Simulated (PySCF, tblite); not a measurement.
# C4H7BrN2Si: geometry, infrared bands and NMR shifts

Aim: predict the infrared bands and NMR shifts of C4H7BrN2Si (`Cc1cnc(Br)n1[SiH3]`).

Computed with tblite 0.8.0 and PySCF 2.14.0, with density-fitted response routines of our own, on a single molecule in the gas phase. Atoms are numbered from 0 throughout.

### Step 1. The molecule as given

15 atoms, charge 0, multiplicity 1; geometry from: force field or distance geometry start.

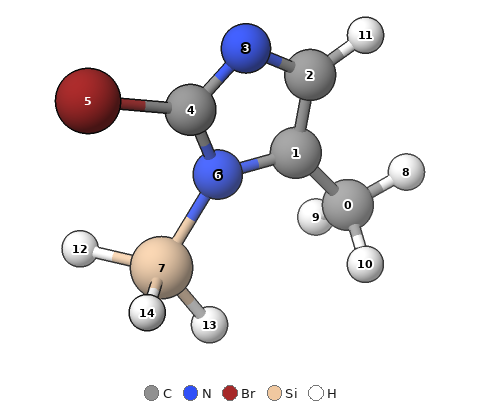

The starting geometry (carbon grey, nitrogen blue, bromine red, silicon light orange, hydrogen white), atoms numbered; sticks join atoms by distance.

### Step 2. Geometry optimisation with GFN2-xTB

The job: settings as JSON, then the geometry in Å.

```
{"job": {"kind": "relax", "xc": "GFN2-xTB", "basis": "xTB"}, "charge": 0, "multiplicity": 1}
C     -1.365800    -1.294300     0.462100
C     -0.866800     0.054900     0.074100
C     -1.542400     1.225800    -0.116800
N     -0.706000     2.256100    -0.468500
C      0.501000     1.721700    -0.463800
Br     2.026400     2.800900    -0.905200
N      0.457800     0.393500    -0.150800
Si     1.862500    -0.662900    -0.048300
H     -2.458100    -1.272700     0.582400
H     -0.950700    -1.621400     1.419700
H     -1.144800    -2.034400    -0.309700
H     -2.622900     1.391300    -0.036900
H      2.806200    -0.172900     0.984900
H      1.456800    -2.051100     0.321300
H      2.542400    -0.726300    -1.366300
```

Command:

```
OMP_NUM_THREADS=1 python probes_run.py task.json out
```

This one command runs all jobs of the session in turn.

The program printed:

```text
step      E/eV     max force
  0    -648.50725    1.600
  1    -648.60438    1.075
  2    -648.65408    0.804
  3    -648.68950    0.386
  4    -648.70202    0.360
  5    -648.71602    0.363
  6    -648.72475    0.376
  7    -648.73302    0.310
  8    -648.73901    0.200
  9    -648.74368    0.175
 10    -648.74687    0.183
 11    -648.74966    0.165
 12    -648.75268    0.154
 13    -648.75523    0.161
 14    -648.75658    0.110
 15    -648.75715    0.067
 16    -648.75750    0.073
 17    -648.75789    0.092
 18    -648.75836    0.094
 19    -648.75887    0.064
 20    -648.75929    0.062
 21    -648.75955    0.040
 22    -648.75970    0.034
 23    -648.75978    0.029
 24    -648.75985    0.025
 25    -648.75992    0.023
 26    -648.75999    0.027
 27    -648.76006    0.024
 28    -648.76011    0.018
 29    -648.76015    0.015
 30    -648.76017    0.011
 31    -648.76019    0.012
 32    -648.76020    0.008
```

Relaxation path:

```csv
step,energy from step 0 (eV),largest force (eV/Å)
0,0.0000,1.5996
1,-0.0971,1.0748
2,-0.1468,0.8038
3,-0.1822,0.3860
4,-0.1948,0.3595
5,-0.2088,0.3633
6,-0.2175,0.3759
7,-0.2258,0.3097
8,-0.2318,0.2004
9,-0.2364,0.1746
10,-0.2396,0.1830
11,-0.2424,0.1650
12,-0.2454,0.1543
13,-0.2480,0.1611
14,-0.2493,0.1102
15,-0.2499,0.0670
16,-0.2503,0.0728
17,-0.2506,0.0923
18,-0.2511,0.0944
19,-0.2516,0.0635
20,-0.2520,0.0617
21,-0.2523,0.0399
22,-0.2524,0.0336
23,-0.2525,0.0291
24,-0.2526,0.0251
25,-0.2527,0.0229
26,-0.2527,0.0275
27,-0.2528,0.0243
28,-0.2529,0.0178
29,-0.2529,0.0149
30,-0.2529,0.0108
31,-0.2529,0.0117
32,-0.2530,0.0078
```

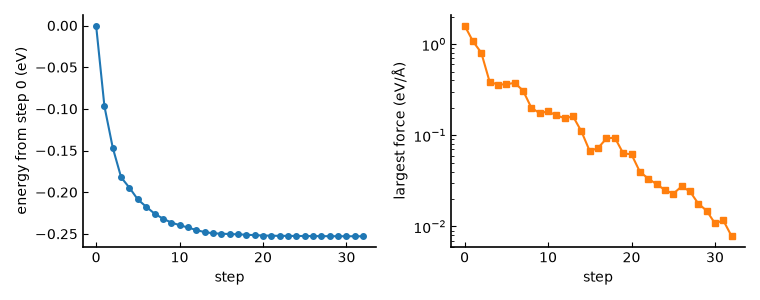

Energy and largest force along the relaxation.

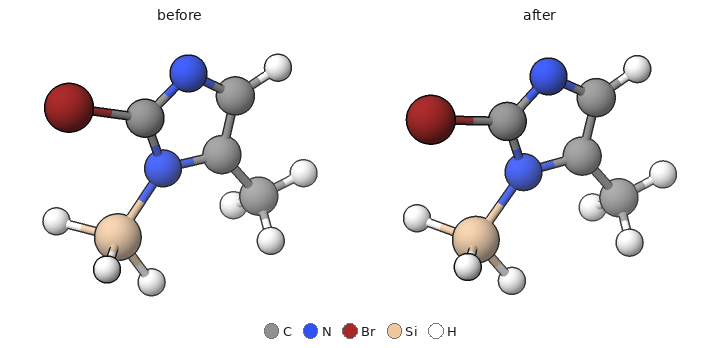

The geometry before (left) and after (right).

Close pairs (by a distance rule), those that changed most:

| bond | before (Å) | after (Å) | change (Å) |
| --- | --- | --- | --- |
| C4–Br5 | 1.920 | 1.860 | -0.060 |
| Si7–H13 | 1.493 | 1.458 | -0.035 |
| N3–C4 | 1.320 | 1.293 | -0.027 |
| Si7–H14 | 1.484 | 1.459 | -0.026 |
| C2–H11 | 1.096 | 1.071 | -0.025 |
| Si7–H12 | 1.483 | 1.459 | -0.024 |
| C0–H8 | 1.099 | 1.087 | -0.012 |
| C2–N3 | 1.373 | 1.366 | -0.007 |

The next job starts from the end point, and lists it.

### Step 3. Vibrational analysis with GFN2-xTB

The job: settings as JSON, then the geometry in Å.

```
{"job": {"kind": "ir", "xc": "GFN2-xTB", "basis": "xTB"}, "charge": 0, "multiplicity": 1}
C     -1.367793    -1.285505     0.460878
C     -0.873311     0.060700     0.082247
C     -1.558172     1.222967    -0.118949
N     -0.698681     2.229584    -0.457244
C      0.467561     1.671311    -0.455136
Br     2.057558     2.554080    -0.846023
N      0.462782     0.346173    -0.137150
Si     1.912841    -0.652025    -0.060414
H     -2.447866    -1.248202     0.574305
H     -0.926282    -1.610597     1.402458
H     -1.119529    -2.019758    -0.304914
H     -2.609675     1.412922    -0.045525
H      2.762909    -0.067358     0.971060
H      1.430650    -1.977668     0.307018
H      2.502594    -0.628635    -1.394523
```

The program printed:

```text
mode    cm-1     km/mol
  1      83.8      0.00
  2     132.0      0.34
  3     135.5      3.14
  4     169.8      0.05
  5     197.9      0.28
  6     228.0      0.09
  7     292.8      0.14
  8     326.8      7.05
  9     386.5      2.13
 10     502.0     34.42
 11     578.8     42.56
 12     607.3      4.85
 13     609.0     49.90
 14     636.3     64.97
 15     704.7     14.44
 16     757.1    175.44
 17     769.7    130.68
 18     804.1    352.44
 19     809.0      3.27
 20     953.8     10.51
 21    1004.2      1.57
 22    1035.4      5.18
 23    1109.3     27.25
 24    1129.8     31.97
 25    1262.6    108.62
 26    1273.8     39.06
 27    1360.3    125.67
 28    1401.0      8.70
 29    1471.0      9.22
 30    1474.7      7.55
 31    1509.1    118.78
 32    1581.2     25.20
 33    2317.2    167.57
 34    2318.6    278.34
 35    2329.3    225.29
 36    2997.9     21.43
 37    3010.0     22.48
 38    3054.1     12.15
 39    3177.4     17.17
```

The strongest bands and the atoms that carry them (share of the mass-weighted mode):

```
cm⁻¹  km/mol                         atoms
 757   175.4            H12 48 %, H14 46 %
 770   130.7  H13 55 %, H14 22 %, H12 20 %
 804   352.4  H13 36 %, H14 28 %, H12 28 %
1360   125.7              C1 44 %, N6 30 %
1509   118.8              C4 53 %, N3 34 %
2317   167.6            H12 67 %, H14 27 %
2319   278.3            H14 68 %, H12 28 %
2329   225.3                      H13 94 %
```

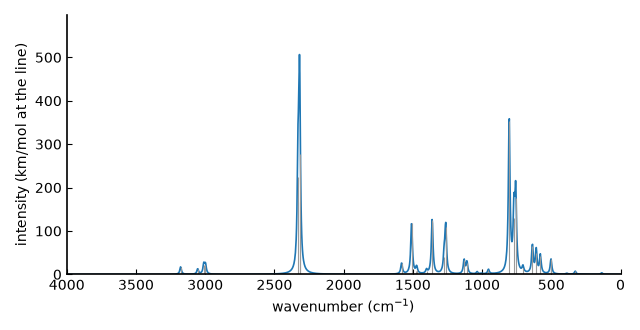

The infrared spectrum from these modes, unscaled. Lines are broadened to a width of 14 cm⁻¹ (Lorentzian).

### Step 4. NMR shieldings: PBE0/pcSseg-1

Same as in step 3 but for these lines:

```diff
@@ -1,2 +1,2 @@
-{"job": {"kind": "ir", "xc": "GFN2-xTB", "basis": "xTB"}, "charge": 0, "multiplicity": 1}
+{"job": {"kind": "nmr", "xc": "PBE0", "basis": "pcSseg-1"}, "charge": 0, "multiplicity": 1}
 C     -1.367793    -1.285505     0.460878
```

Method: GIAO PBE0/pcSseg-1 NMR shielding, non-relativistic, gas phase.

The program printed:

```text
coarse grid: 62008 points
cycle   1  E = -3128.6822091355  dE =  2.178e-01  |g| = 8.351e-01  |ddm| = 3.879e+00
cycle   2  E = -3128.5814231690  dE =  1.008e-01  |g| = 9.137e-01  |ddm| = 1.215e+00
cycle   3  E = -3128.7225932762  dE = -1.412e-01  |g| = 3.519e-01  |ddm| = 9.994e-01
cycle   4  E = -3128.7487436297  dE = -2.615e-02  |g| = 8.453e-02  |ddm| = 3.100e-01
cycle   5  E = -3128.7499173157  dE = -1.174e-03  |g| = 2.953e-02  |ddm| = 8.799e-02
cycle   6  E = -3128.7501071678  dE = -1.899e-04  |g| = 7.740e-03  |ddm| = 3.028e-02
cycle   7  E = -3128.7501191731  dE = -1.201e-05  |g| = 2.425e-03  |ddm| = 8.420e-03
cycle   8  E = -3128.7501205817  dE = -1.409e-06  |g| = 7.451e-04  |ddm| = 2.886e-03
final grid: 129424 points
cycle   9  E = -3128.7501551933  dE =  1.114e-07  |g| = 1.094e-03  |ddm| = 2.325e-03
cycle  10  E = -3128.7501547182  dE =  4.751e-07  |g| = 1.794e-03  |ddm| = 2.680e-03
cycle  11  E = -3128.7501554668  dE = -7.486e-07  |g| = 1.923e-04  |ddm| = 1.726e-03
cycle  12  E = -3128.7501554750  dE = -8.184e-09  |g| = 2.915e-05  |ddm| = 1.642e-04
cycle  13  E = -3128.7501554751  dE = -1.628e-10  |g| = 6.510e-06  |ddm| = 2.718e-05
converged SCF energy = -3128.7501554751

GIAO shielding tensors (ppm)
atom      isotropic    diamagn.    paramagn.     s11        s22        s33       span
  0 C      171.660     245.670     -74.010    162.725    167.916    184.339     21.614
  1 C       49.580     257.112    -207.532    -25.094     49.464    124.370    149.464
  2 C       50.695     256.105    -205.410    -23.258     54.666    120.679    143.937
  3 N      -48.160     334.065    -382.226   -245.824   -104.846    206.189    452.013
  4 C       46.118     249.381    -203.263    -32.405     62.453    108.305    140.710
  5 Br    2098.753    3121.636   -1022.883   1575.745   1848.272   2872.241   1296.497
  6 N       85.097     333.711    -248.614    -15.346    108.970    161.666    177.012
  7 Si     412.971     880.781    -467.810    392.984    403.082    442.847     49.863
  8 H       29.272      28.315       0.957     24.117     28.050     35.649     11.531
  9 H       29.445      29.265       0.181     24.549     28.120     35.667     11.118
 10 H       29.444      29.258       0.186     24.548     28.117     35.666     11.119
 11 H       24.658      32.593      -7.936     21.673     25.384     26.916      5.243
 12 H       26.672      29.128      -2.456     22.332     25.982     31.702      9.370
 13 H       26.759      30.333      -3.574     21.861     27.337     31.078      9.216
 14 H       26.666      29.127      -2.461     22.309     26.015     31.673      9.364
```

It took 43 s on 1 thread of Arm Neoverse V1, shared host; peak memory 0.85 GiB.

The references, computed at this level on geometries of the same kind, shield at (ppm): ¹H TMS 31.72, ¹³C TMS 186.9, ²⁹Si TMS 349.2, ¹⁵N NH3 267.7, ⁷⁹Br HBr 2622. Their shielding less the atom's gives the shift. The references are single molecules in the gas phase, so shifts against H2O, NH3, PH3, H3PO4 or CFCl3 are not on the usual liquid scales and can be off by tens of ppm. Atoms listed in one row are averaged.

```csv
atoms,environment,σ (ppm),δ (ppm),δ scaled to CDCl3
C4,aromatic carbon bearing bromine,46.1,140.8,120.7
C1,substituted aromatic carbon next to a ring nitrogen,49.6,137.3,132.1
C2,aromatic CH next to a ring nitrogen,50.7,136.2,131.0
C0,methyl carbon on an aromatic ring,171.7,15.3,13.0
H11,hydrogen on an aromatic CH next to a ring nitrogen,24.66,7.06,6.76
"H12, H13, H14",hydrogen on a silicon bonded to N,26.70,5.02,–
"H8, H9, H10",hydrogen on a methyl carbon on an aromatic ring,29.39,2.33,2.30
N3,pyridine-type nitrogen of an azole,-48.2,315.9,–
N6,pyrrole-type ring nitrogen,85.1,182.6,–
Br5,bromine bonded to C,2099,523,–
Si7,"silicon bonded to N, 3 H",413.0,-63.8,–
```

The scaled column applies a straight-line fit of computed shieldings to shifts measured in CDCl3, with any fitted terms for Cl, Br or S neighbours (root-mean-square error 0.16 ppm for H, 1.9 ppm for C).

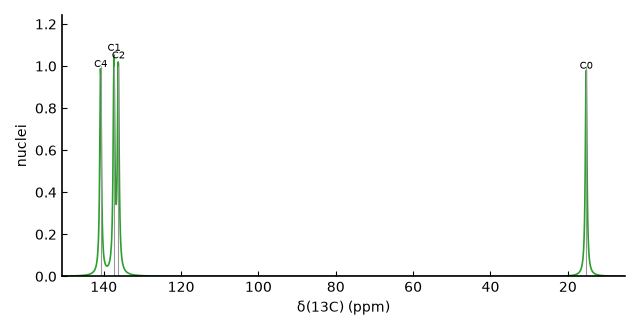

¹³C lines at the computed shifts, without couplings. Lines are broadened to a width of 0.50 ppm (Lorentzian).

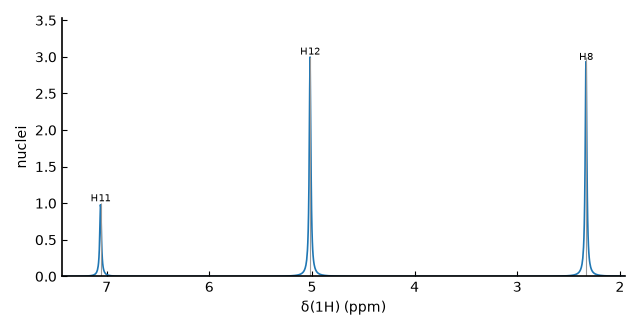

¹H lines at the computed shifts, without couplings. Lines are broadened to a width of 0.02 ppm (Lorentzian).

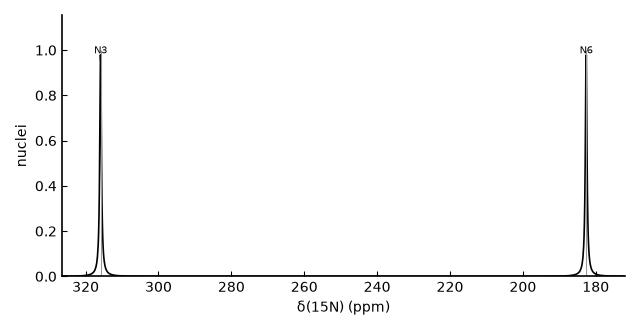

¹⁵N lines at the computed shifts, without couplings. Lines are broadened to a width of 0.53 ppm (Lorentzian).

The run also stored atomic charges by several schemes (e):

```csv
atoms,Mulliken,IAO,Hirshfeld,ESP fit
C0,-0.12,-0.43,-0.12,-0.72
C1,0.00,0.04,0.03,0.06
C2,-0.01,-0.11,-0.05,0.10
N3,-0.39,-0.32,-0.21,-0.47
C4,0.44,0.09,0.07,0.09
Br5,-0.08,0.06,0.03,0.00
N6,-0.76,-0.37,-0.12,-0.02
Si7,0.65,0.73,0.36,0.55
```

Mulliken charges:

C0 -0.12; C1 0.00; C2 -0.01; N3 -0.39; C4 0.44; Br5 -0.08; N6 -0.76; Si7 0.65; H8 0.13; H9 0.14; H10 0.14; H11 0.07; H12 -0.06; H13 -0.09; H14 -0.06

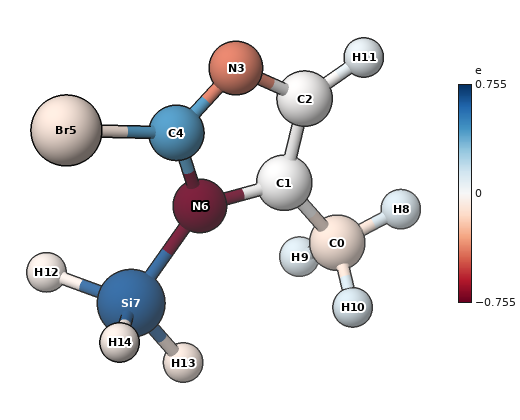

Mulliken charges, as colours on the atoms.

Mayer bond orders: C0–C1 1.08, C1–C2 1.59, C2–N3 1.30, N3–C4 1.65, C4–Br5 1.02, C4–N6 1.11, N6–Si7 0.78, N6–C1 1.05.

Ring of atoms C1, C2, N3, C4, N6: NICS(0) -11.3, NICS(1) -10.0, NICS(1)zz -25.2 ppm (means of both faces).

### Step 5. Outcome

| quantity | value |
| --- | --- |
| strongest single infrared mode (GFN2-xTB) | 804 cm⁻¹, 352 km/mol |
| zero-point energy (GFN2-xTB) | 63.6 kcal/mol |
| ¹³C shifts against TMS (PBE0/pcSseg-1) | 140.8, 137.3, 136.2, 15.3 ppm |
| ¹H shifts against TMS (PBE0/pcSseg-1, means over atoms taken as alike) | 7.06, 5.02, 2.33 ppm |
| ¹⁵N shifts against NH3 (PBE0/pcSseg-1) | 315.9, 182.6 ppm |
| ⁷⁹Br shifts against HBr (PBE0/pcSseg-1) | 523 ppm |
| ²⁹Si shifts against TMS (PBE0/pcSseg-1) | -63.8 ppm |

In words: Relaxing lowered the energy by 0.253 eV in 32 steps; the close pair that moved most is C4–Br5, from 1.920 to 1.860 Å. All 39 modes are real, so the xTB geometry is a minimum. The strongest single mode, at 804 cm⁻¹, has its largest shares on H13, H14 and H12 (the list is cut at 3 atoms). Unscaled tight-binding wavenumbers are off by several per cent, some by more. Its intensities can rank the bands wrongly. C4 stands next to heavy halogen, whose spin-orbit shielding this run leaves out, so the computed shift lies too far downfield, most of all for carbon beside Br or I. At PBE0/pcSseg-1: Shielding is most anisotropic at Br5 (span 1296 ppm, paramagnetic term -1023 ppm). NICS(1)zz of -25 ppm above the planar ring from C1 marks a diatropic (aromatic) ring current. Spin-orbit coupling is left out, which matters for shieldings and couplings at and beside the heavy atoms.
